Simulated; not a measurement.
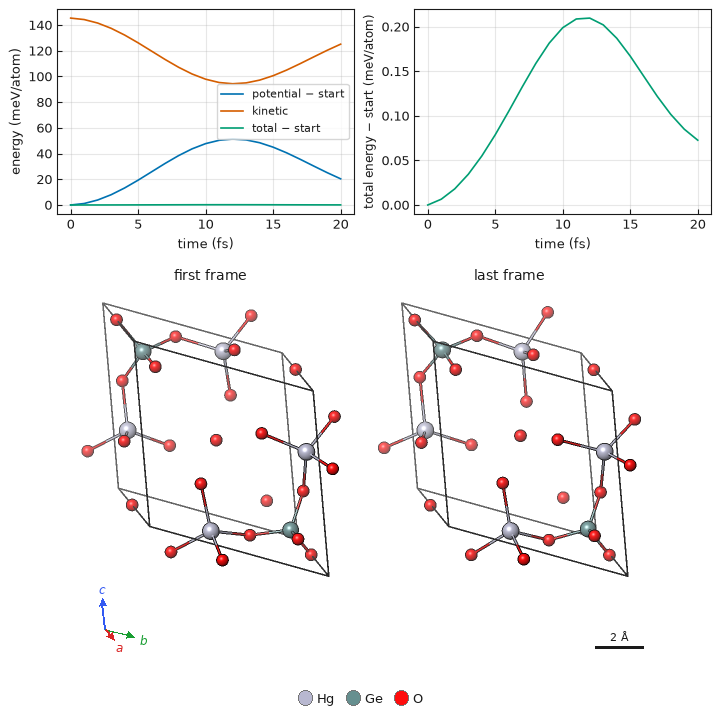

Molecular dynamics of a 16-atom cell of Hg2GeO5, 20 fs long. The picture is a ball-and-stick view of the simulation cell, seen slightly off an axis. Bonds to atoms that aren't drawn are left out.

Theory: DFT, PAW plane waves, PBE. Settings: plane-wave cutoff 420 eV; k-point mesh 3 × 2 × 2; cold smearing 0.15 eV; constant energy (NVE); velocities drawn for 1200 K; time step 1 fs.

The input:
```yaml
crystal:
  lattice:
    - [0.0, 0.0, 5.47764]
    - [4.452875, -5.796081, 2.73882]
    - [4.452875, 5.796081, -2.73882]
  atoms:
    - { symbol: Hg, position: [0.8804, 0.36646, 0.04886] }
    - { symbol: Hg, position: [0.198, 0.63354, 0.95114] }
    - { symbol: Hg, position: [0.8804, 0.95114, 0.63354] }
    - { symbol: Hg, position: [0.198, 0.04886, 0.36646] }
    - { symbol: Ge, position: [0.3872, 0.1442, 0.8558] }
    - { symbol: Ge, position: [0.6756, 0.8558, 0.1442] }
    - { symbol: O, position: [0.198, 0.3681, 0.9581] }
    - { symbol: O, position: [0.608, 0.6319, 0.0419] }
    - { symbol: O, position: [0.198, 0.0419, 0.6319] }
    - { symbol: O, position: [0.608, 0.9581, 0.3681] }
    - { symbol: O, position: [0.6888, 0.1593, 0.8407] }
    - { symbol: O, position: [0.0074, 0.8407, 0.1593] }
    - { symbol: O, position: [0.997, 0.314, 0.314] }
    - { symbol: O, position: [0.997, 0.686, 0.686] }
    - { symbol: O, position: [0.437, 0.0, 0.0] }
    - { symbol: O, position: [0.514, 0.5, 0.5] }
kpoints:
  mp_grid: { grid: [3, 2, 2] }
magnetization:
  spin_polarized: false
scf:
  occupations: { method: cold, width: 0.15 }
hamiltonian:
  pseudopotentials: { kind: paw }
  xc: pbe
basis:
  ecutwfc: 420
md:
  timestep: 1.0
  n_steps: 20
  ensemble: nve
  temperature: 1200.0
  initial_velocities: maxwell_boltzmann
  seed: 84743
```

Run as
```bash
dft run input.yaml --threads 2 --pin off --max-ram 2560MiB --backend cpu --events-out ev --progress --plain --runs-dir out
```

Q: How well is the energy conserved, and can the run be trusted?

A: The total energy stays between 0 and 0.21 meV per atom of its start. A straight-line fit has a slope that amounts to +0.11 meV per atom over 20 fs (under 0.1 % of the mean kinetic energy), and the ripple about it is 0.3 % of the kinetic energy's fluctuation. With a drift under 2 % and a ripple under 7 %, the integration is accurate. The mean temperature in the second half is 867 K (standard deviation 86 K). The potential energy is still drifting at the end, so the run hasn't reached equilibrium. The potential energy in the second half lies on average 40.5 meV per atom above the first frame.

Limits of the set-up: the k-point mesh is coarse for a cell with partly filled bands.

The run behind this (16 atoms in its input) took 5.2 min of wall time on 2 threads of Arm Neoverse N1, with a peak memory of 0.84 GiB. The host was shared, and the program was a development build.
